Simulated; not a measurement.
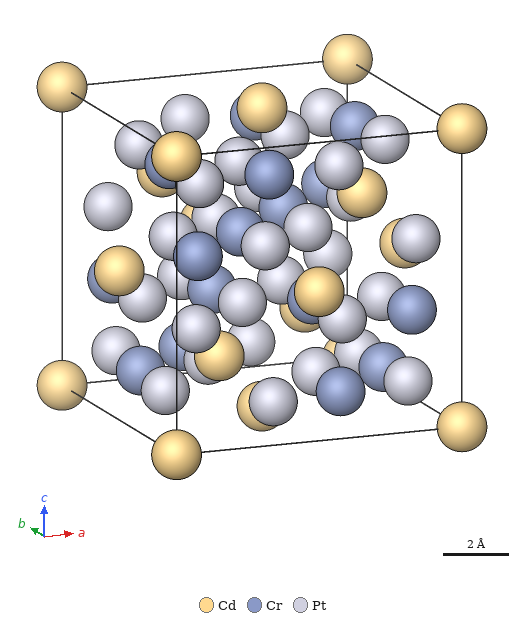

The structure (spheres-only view of the cell 4 times as large as that of the calculation, set on its symmetry axes, seen slightly off an axis).

## Band-structure calculation of Cr2CdPt4 (part 1 of 2)

Cr2CdPt4 (Fd-3m, 14 atoms in the cell), computed with DFT with r2SCAN, PAW plane waves, no spin polarisation.

The structure is a generated one, with these elements put on the sites of a known structure type; it need not be a known phase. Figures and captions count atoms from 1; the log counts them from 0 in places.

**Input**
```yaml
crystal:
  lattice:
    - [0.0, 4.737457, 4.737457]
    - [4.737457, 0.0, 4.737457]
    - [4.737457, 4.737457, 0.0]
  atoms:
    - { symbol: Cd, position: [0.0, 0.0, 0.0] }
    - { symbol: Cd, position: [0.25, 0.25, 0.25] }
    - { symbol: Cr, position: [0.625, 0.625, 0.625] }
    - { symbol: Cr, position: [0.125, 0.625, 0.625] }
    - { symbol: Cr, position: [0.625, 0.625, 0.125] }
    - { symbol: Cr, position: [0.625, 0.125, 0.625] }
    - { symbol: Pt, position: [0.385, 0.385, 0.385] }
    - { symbol: Pt, position: [0.405, 0.865, 0.865] }
    - { symbol: Pt, position: [0.385, 0.385, 0.845] }
    - { symbol: Pt, position: [0.865, 0.405, 0.865] }
    - { symbol: Pt, position: [0.845, 0.385, 0.385] }
    - { symbol: Pt, position: [0.865, 0.865, 0.865] }
    - { symbol: Pt, position: [0.385, 0.845, 0.385] }
    - { symbol: Pt, position: [0.865, 0.865, 0.405] }
  symmetry: { tolerance: 0.0003 }
kpoints:
  mp_grid: { grid: [6, 6, 6], shift: [0, 0, 0] }
  band_path:
    path:
      - [0.0, 0.0, 0.0]
      - [0.5, 0.0, 0.5]
      - [0.625, 0.25, 0.625]
      - [0.375, 0.375, 0.75]
      - [0.0, 0.0, 0.0]
      - [0.5, 0.5, 0.5]
      - [0.5, 0.25, 0.75]
      - [0.5, 0.0, 0.5]
    npoints: 10
magnetization:
  spin_polarized: false
scf:
  occupations: { method: methfessel_paxton, width: 0.0975 }
  lower_state_search: "off"
  max_iter: 200
hamiltonian:
  pseudopotentials: { kind: paw }
  xc: r2scan
basis:
  ecutwfc: 500
  fft_grid_basis: typed
output:
  forces: true
  stress: true
  eigenvalues: true
  bader: true
  populations: true
  elf: true
  write_potential: true
  volumetric_format: npy
  dos:
    e_range: [-12, 8]
    de: 0.05
    projected: { site_lists: { Cd: [Cd], Cr: [Cr], Pt: [Pt] } }
  write_density: true
checkpoint:
  read: saved_state
```

Launch command:
```bash
dft run input.yaml --threads 1 --pin off --max-ram 2560MiB --backend cpu --events-out ev --progress --plain --runs-dir out
```

**Output**
```
Engine: dft, aarch64-unknown-linux-gnu
Pseudopotentials: kind: paw
Pseudopotential: Cd, paw, valence charge 20, recommended cutoff 500 eV (meta_gga), Cd.paw
Pseudopotential: Cr, paw, valence charge 14, recommended cutoff 500 eV (meta_gga), Cr.paw
Pseudopotential: Pt, paw, valence charge 18, recommended cutoff 500 eV (meta_gga), Pt.paw
Functional definition: r2SCAN
  parameter k0 = 0.174
  parameter k1 = 0.065
  parameter a1 = 4.9479
  exchange = r2scan_x(k0 = k0, k1 = k1, a1 = a1)
  correlation = r2scan_c
Crystal: 14 atoms, lattice volume = 212.650 Å³
Basis set: ecut = 500 eV, 5329 PW (Γ), exchange–correlation on 200×200×200 points (64 copies of the dense FFT grid, shifted against one another)
Bands: 144, of which v1, the nominal top of the filled ones, is band 120 counted from 1 (119 counted from 0)
Symmetry: 48 space group operations
Space group: Fd-3m (ITA 227), of the structure as read, at distance tolerance 1.8e-3 Å
k-points: 16 of 216
Non-local potential: Cd, projectors of the file, l = 0: 3, l = 1: 2, l = 2: 2, l = 3: 1
Non-local potential: Cr, projectors of the file, l = 0: 3, l = 1: 2, l = 2: 3, l = 3: 1
Non-local potential: Pt, projectors of the file, l = 0: 3, l = 1: 2, l = 2: 2, l = 3: 1
PAW form: soft (Blöchl's): semilocal exchange-correlation on the pseudo side does not see the compensation charge
PAW frozen core: Cd, regenerated for the run's functional (the file was generated under x = pbe(κ = 0.804, μ = 0.2195149727645171), c = pbe(β = 0.06672455060314922))
PAW frozen core: Cr, regenerated for the run's functional (the file was generated under x = pbe(κ = 0.804, μ = 0.2195149727645171), c = pbe(β = 0.06672455060314922))
PAW frozen core: Pt, regenerated for the run's functional (the file was generated under x = pbe(κ = 0.804, μ = 0.2195149727645171), c = pbe(β = 0.06672455060314922))
PAW one-centre angular grid: Cd, 590 points (default); XC on 160 Gauss nodes
PAW one-centre angular grid: Cr, 590 points (default); XC on 160 Gauss nodes
PAW one-centre angular grid: Pt, 590 points (default); XC on 160 Gauss nodes
Initial density: read from a saved state, or passed on in memory by an earlier SCF of this step, an earlier step, the calling program or the single point that the run made first
Initial wavefunctions: pseudopotential atomic-orbital guess
Functional: x = r2scan, c = r2scan; τ floored in thin density (d = 2e-4 eV/Å³)
iter 1 solved again at ethr=5.14e-5 eV; its pass at ethr=3.10e-3 eV (dr2=1.23e-1 eV) is discarded
SCF iter   1: F=—  HF=-130338.913232 eV  |F-HF|=—  |Δ(HF+E_count)|=         —  Δρ=7.13e-3  dr2=1.29e-1  dr2_τ=1.19e-2  ethr=5.14e-5  ⟨swp⟩=2.3  Hψ=10828  notcnv=0
preconditioner: auto → Kerker (q_TF=auto, 2.784 Å⁻¹)  [metal: Δε(μ)=0.009 eV  Ē_g=7.695 eV  σ=0.098 eV  W_gap=0.08  n_scr=64 (ndim 8)  ℏωp=28.8 eV  f_vac=0.000  D(μ)=19.51/eV (n_scr^D=258)]
SCF iter   2: F=—  HF=-130338.964615 eV  |F-HF|=—  |Δ(HF+E_count)|=   5.14e-2  S|Δr|=    0.00e0  Δρ=8.77e-3  dr2=1.94e-1  dr2_τ=1.08e-2  ethr=5.14e-5  ⟨swp⟩=2.0  Hψ=3882  notcnv=0
SCF iter   3: F=—  HF=-130338.950661 eV  |F-HF|=—  |Δ(HF+E_count)|=   1.40e-2  S|Δr|=    0.00e0  Δρ=2.22e-3  dr2=4.51e-3  dr2_τ=8.32e-4  ethr=5.14e-5  ⟨swp⟩=2.0  Hψ=2657  notcnv=0
SCF iter   4: F=—  HF=-130338.956197 eV  |F-HF|=—  |Δ(HF+E_count)|=   5.54e-3  S|Δr|=    0.00e0  Δρ=7.57e-4  dr2=8.13e-4  dr2_τ=8.20e-5  ethr=1.88e-6  ⟨swp⟩=2.0  Hψ=4190  notcnv=0
SCF iter   5: F=—  HF=-130338.956349 eV  |F-HF|=—  |Δ(HF+E_count)|=   1.52e-4  S|Δr|=    0.00e0  Δρ=2.96e-4  dr2=1.29e-4  dr2_τ=6.52e-6  ethr=3.39e-7  ⟨swp⟩=1.7  Hψ=2563  notcnv=0
SCF iter   6: F=—  HF=-130338.956457 eV  |F-HF|=—  |Δ(HF+E_count)|=   1.08e-4  S|Δr|=    0.00e0  Δρ=2.15e-4  dr2=1.39e-4  dr2_τ=4.22e-6  ethr=5.37e-8  ⟨swp⟩=2.0  Hψ=4026  notcnv=0
SCF iter   7: F=—  HF=-130338.956447 eV  |F-HF|=—  |Δ(HF+E_count)|=   1.05e-5  S|Δr|=    0.00e0  Δρ=6.28e-5  dr2=1.24e-5  dr2_τ=1.96e-7  ethr=5.37e-8  ⟨swp⟩=1.2  Hψ=2265  notcnv=0
SCF iter   8: F=—  HF=-130338.956020 eV  |F-HF|=—  |Δ(HF+E_count)|=   4.27e-4  S|Δr|=    0.00e0  Δρ=1.32e-5  dr2=7.13e-7  dr2_τ=1.27e-8  ethr=5.17e-9  ⟨swp⟩=1.9  Hψ=2398  notcnv=0
SCF iter   9: F=—  HF=-130338.956020 eV  |F-HF|=—  |Δ(HF+E_count)|=   1.38e-7  S|Δr|=    0.00e0  Δρ=8.99e-6  dr2=2.64e-7  dr2_τ=4.07e-9  ethr=2.97e-10  ⟨swp⟩=1.9  Hψ=2804  notcnv=0
SCF iter  10: F=-130338.956020 eV  HF=-130338.956020 eV  |F-HF|=8.18e-9  |Δ(HF+E_count)|=  6.98e-10  S|Δr|=    0.00e0  Δρ=2.15e-6  dr2=1.12e-8  dr2_τ=3.38e-10  ethr=4.17e-11  ⟨swp⟩=8.4  Hψ=12684  notcnv=0
SCF 1 converged in 10 iterations: F = -130338.956020 eV  dr2 = 1.12e-8
  greatest PAW one-centre occupation: 1.001 electrons in one spin orbital (limit 2), on the Cd atom at site 1 (counted from 0), in its partial waves of l = 0
```

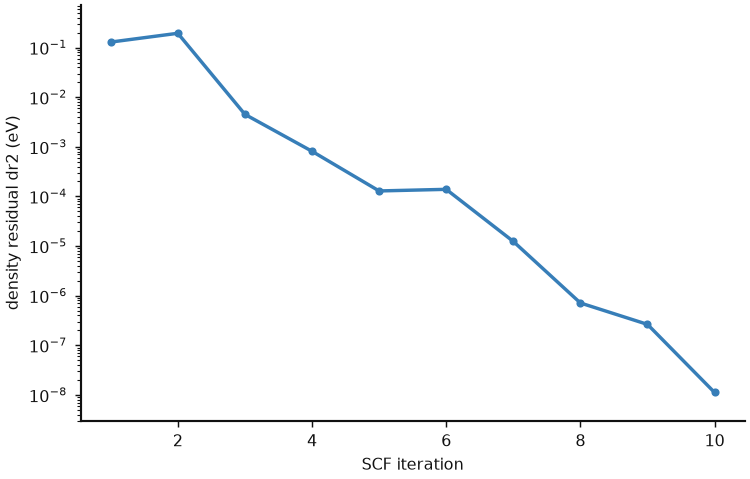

Convergence of the self-consistent field: density residual dr2 against the SCF iteration. The residual falls almost steadily, with no more than small rises.

```
NSCF: frozen V_eff on 71 k-points
SCF converged after 10 iterations
Stability not checked: this state was not tested for a lower state beside it, because cold or Methfessel-Paxton smearing, or corrected tetrahedra, fill the levels in a way that the test cannot read (fill_not_monotonic; see scf.lower_state_search)
Free energy (F): -130338.956020 eV
Harris-Foulkes:  -130338.956020 eV  (|F-HF|=8.18e-9)
Internal energy: -130338.948305 eV  (E = F + TS)
E sigma→0 (E₀):  -130338.954091 eV
Entropy (-TS):   -0.007715 eV (-0.551 meV/atom)
Fermi energy:    20.642997 eV
--- Per-component energies (eV) ---
  E_band       = -2905.541764
  E_kinetic    = 7604.941672
  E_local      = -26164.354034  (includes V_loc(G=0)·N_el)
  E_nonlocal   = 2026.007035
  E_hartree    = 10972.392987
  E_xc         = -2923.002240
  E_vxc        = -4045.922558  (∫ρ·V_xc dr)
  E_paw        = -88883.390955  (= ΣΔE_a)
  E_vpaw       = -4533.275425  (= ΣTr[D̂ρ^β])
  E_aug_tail   = 0.002177  (compensation charges beyond the density's cutoff)
  E_vtau       = 262.265294  (kinetic-family band-sum trace: ∫τ·v_τ [+ j·A + Jᵃ·Aᵃ] dr)
  E_ewald      = -32967.474142
  E_core_change = -4.070806  (= ΣΔE_core)
  E_smearing   = -0.007715  (= −TS)
  E_closure    = 0.000000  (closes the sum)
  Σ components = -130338.956020   (vs F -130338.956020, Δ=0.00e0)
--- Forces (eV/Å), atoms counted from 1 ---
  atom   1  Cd    -0.00000000    -0.00000000    -0.00000000
  atom   2  Cd     0.00000000     0.00000000     0.00000000
  atom   3  Cr     0.00000000    -0.00000000    -0.00000000
  atom   4  Cr     0.00000000    -0.00000000    -0.00000000
  atom   5  Cr     0.00000000    -0.00000000     0.00000000
  atom   6  Cr     0.00000000    -0.00000000    -0.00000000
  atom   7  Pt     2.43879255     2.43879255     2.43879255
  atom   8  Pt    -2.43879255     2.43879255     2.43879255
  atom   9  Pt    -2.43879255    -2.43879255     2.43879255
  atom  10  Pt     2.43879255    -2.43879255     2.43879255
  atom  11  Pt     2.43879255    -2.43879255    -2.43879255
  atom  12  Pt    -2.43879255    -2.43879255    -2.43879255
  atom  13  Pt    -2.43879255     2.43879255    -2.43879255
  atom  14  Pt     2.43879255     2.43879255    -2.43879255
  max |Σ_I F_I| component: 1.33e-15 eV/Å
--- Stress (GPa, compression-positive) ---
       67.067313       0.000000       0.000000
        0.000000      67.067313      -0.000000
        0.000000       0.000000      67.067313
  P = ⅓ Tr σ = 67.0673 GPa (670.673 kbar)
--- Band table (eV; the first three rows and the last of 16) ---
  k-point 0: bands = ["-86.1330", "-86.1329", "-80.5740", "-80.5715", "-80.5715", "-80.5715", "-80.5713", "-80.5711", "-80.5711", "-80.5711", "-54.5057", "-54.5052", "-54.5052", "-54.5052", "-46.3337", "-46.3337", "-46.3337", "-46.3335", "-46.3335", "-46.3335", "-34.5485", "-34.5086", "-34.4487", "-34.4487", "-34.4487", "-34.4347", "-34.4347", "-34.4347", "-34.2950", "-34.2950", "-34.2446", "-34.2446", "-34.2446", "-34.2404", "-34.2404", "-34.2404", "-34.2329", "-34.2329", "-34.2329", "-34.2218", "-34.2218", "-34.2093", "-34.2093", "-34.2093", "-24.7378", "-24.7195", "-24.7195", "-24.7195", "-24.6688", "-24.6688", "-24.6688", "-24.6419", "-24.6419", "-24.6419", "-24.6370", "-24.6370", "9.4342", "9.4342", "9.4342", "9.5237", "9.5237", "9.5237", "9.7654", "9.7654", "9.7763", "9.7763", "10.5675", "12.5016", "13.0773", "13.8931", "13.8931", "13.9873", "13.9873", "13.9873", "14.0308", "14.0308", "14.0308", "14.8781", "14.8781", "15.0865", "15.0865", "15.0865", "15.4538", "15.4538", "15.4538", "15.6723", "15.6723", "15.6723", "16.1897", "16.1897", "16.1897", "16.4506", "16.4506", "16.4946", "16.7850", "16.7850", "16.7850", "17.4951", "17.4951", "17.4951", "17.5548", "17.5548", "17.5548", "17.6928", "17.6928", "17.9973", "17.9973", "17.9973", "18.0943", "18.0943", "18.0943", "18.4103", "18.8071", "18.8071", "18.8071", "19.9033", "20.0389", "20.0389", "20.0389", "20.3770", "20.3770", "20.3770", "20.5032", "20.5032", "20.5032", "20.5164", "20.5164", "21.8156", "21.8156", "22.2870", "22.2870", "22.2870", "22.3529", "22.3529", "22.3529", "22.5079", "22.6527", "22.6527", "24.6250", "24.6250", "24.6250", "25.7854", "25.7854", "25.7854"]
```

The run behind this (14 atoms in its input) took 6.6 min of wall time on one thread of Arm Neoverse V1, with a peak memory of 1.9 GiB. The host was shared with other jobs. The program was a development build.
